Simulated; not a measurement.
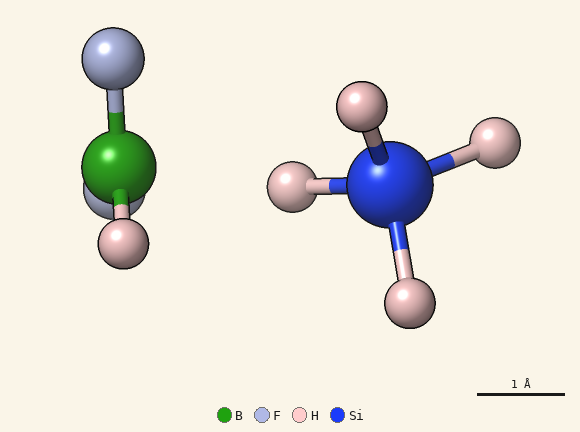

This is the input geometry for a relaxation of BSiH5F2. The picture is a ball-and-stick view, seen from a free direction.

The run was meant to prepare an end point of a later path (reaction) calculation, from a guessed geometry; whether the relaxed structure still is that end point isn't judged here.

Method: RKS PBE0-D4/6-31G*.

Input
```yaml
crystal:
  periodic: [false, false, false]
  atoms:
    - { symbol: B, position_ang: [0.004165, -0.394343, -0.05774] }
    - { symbol: F, position_ang: [-0.102749, -0.983355, 1.118761] }
    - { symbol: F, position_ang: [1.200421, -0.344797, -0.614651] }
    - { symbol: H, position_ang: [-0.953681, 0.032474, -0.627848] }
    - { symbol: Si, position_ang: [0.098952, 2.534557, 1.116257] }
    - { symbol: H, position_ang: [0.7769, 3.316413, 2.184574] }
    - { symbol: H, position_ang: [0.840188, 2.683694, -0.165411] }
    - { symbol: H, position_ang: [-1.294026, 3.026062, 0.942967] }
    - { symbol: H, position_ang: [0.061731, 1.112195, 1.495492] }
basis:
  gaussian: { orbitals: "6-31G*" }
hamiltonian:
  xc: pbe0
  dispersion: d4
relax:
  f_tol: 0.03
  max_steps: 50
```

Run as
```bash
dft run input.yaml --threads 2 --pin off --max-ram 3072MiB --backend cpu --events-out ev --progress --plain --runs-dir out
```

Predict the outcome.

Answer. The atom that moves furthest after the best rigid fit is F2 (0.56 Å). Largest moves by element: F 0.56 Å, B 0.34 Å, H 0.31 Å, Si 0.27 Å. Near-neighbour distances that change, for instance: Si5–H9 1.473 → 1.489 Å. Over 5 geometry steps the energy falls by 14.1 kJ/mol. The largest force component goes from 0.48 to 0.014 eV/Å.

History of the run:

```csv
step,"E − E(0), kJ/mol","largest force component, eV/Å"
0,0.00,0.4805
1,-7.04,0.8699
2,-10.61,0.8394
3,-12.01,0.6195
4,-13.86,0.2290
5,-14.12,0.0141
```

Final geometry:

```xyz
9

B    -0.0090   -0.7170   -0.1688
F    -0.1258   -1.4913    0.8894
F     1.1972   -0.4832   -0.6422
H    -0.9724   -0.2521   -0.6964
Si    0.1101    2.7909    1.2002
H     0.8115    3.6028    2.2302
H     0.8450    2.8643   -0.0898
H    -1.2775    3.2947    1.0159
H     0.0528    1.3738    1.6540
```

The end point in the same view:

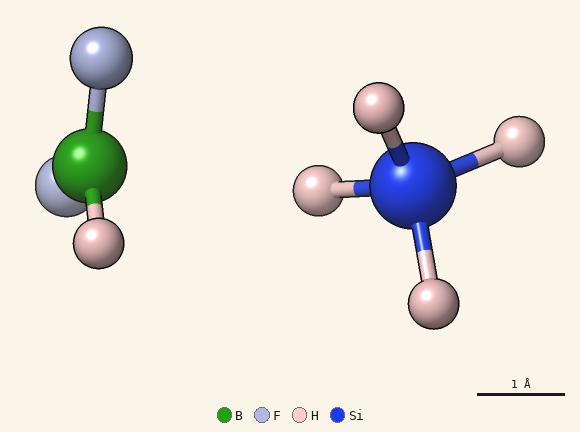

Cost: a run of the PBE0-D4/6-31G* relaxation behind this (9 atoms in its input) needed 18 s on 2 threads of Intel Xeon Platinum 8175M (Skylake/Cascade Lake), with a peak memory of 0.16 GiB. The host was shared, and the program was a development build.
